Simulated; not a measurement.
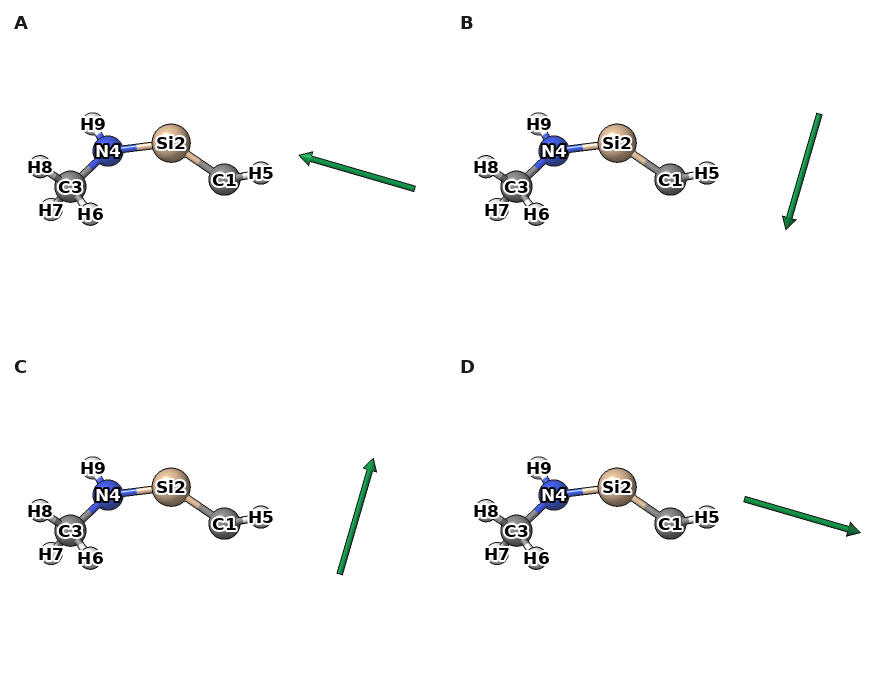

The same molecule four times, each with an arrow. The geometry was computed by an optimisation with PBE-D4/def2-SVP. No frequency run is at hand to confirm it as a minimum. Level of theory: RKS PBE-D4/def2-SVP.

### Which arrow points along the dipole moment, from the negative to the positive end?

A. The dipole moment is 3.45 D; it points from the side of H5 to the side of H8 (the outermost atoms at the two ends).

Run time: the run behind this (9 atoms in its input) took 37 s of wall time on 2 threads of Arm Neoverse V2. The host was shared with other jobs. The program was a development build.
